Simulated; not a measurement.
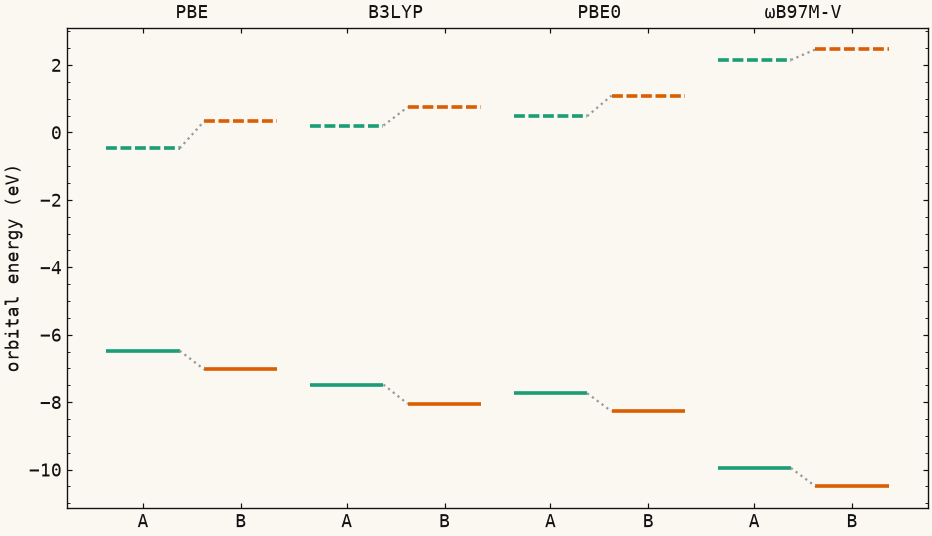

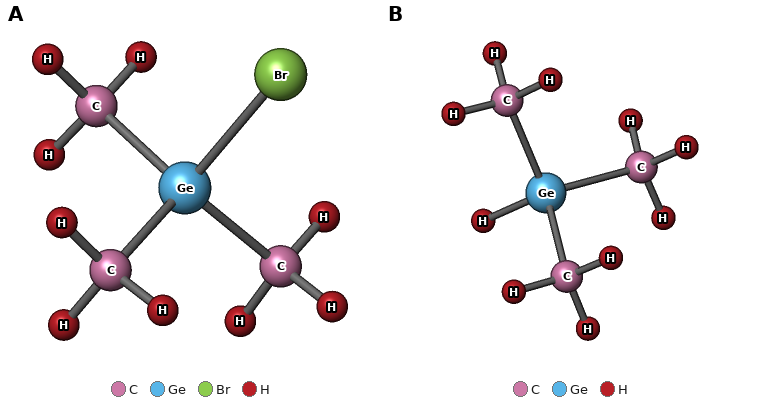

One change: A, C₃H₉BrGe (SMILES [CH3][Ge]([CH3])([CH3])[Br]), becomes B, C₃H₁₀Ge (SMILES [CH3][GeH]([CH3])[CH3]). Br on Ge is replaced by H. HOMO (solid) and LUMO (dashed) computed in def2-TZVPP at PBE0-D4/def2-TZVP geometries, both minima by their frequencies, gas phase. Empty levels above zero depend strongly on the basis.

Question: What does the change do to HOMO and LUMO?

Answer: PBE: the HOMO falls by 0.55 eV, the LUMO rises by 0.80 eV, and the separation goes from 6.00 to 7.36 eV. B3LYP: the HOMO falls by 0.57 eV, the LUMO rises by 0.55 eV, and the separation goes from 7.68 to 8.81 eV. PBE0: the HOMO falls by 0.54 eV, the LUMO rises by 0.61 eV, and the separation goes from 8.21 to 9.37 eV. ωB97M-V: the HOMO falls by 0.54 eV, the LUMO rises by 0.31 eV, and the separation goes from 12.10 to 12.95 eV.

Question: Do the functionals agree on the effect?

Answer: They agree on the direction for both levels; the HOMO shift lies between −0.57 and −0.54 eV and the LUMO shift between 0.31 and 0.80 eV, while the separations themselves differ by up to 6.1 eV between functionals.
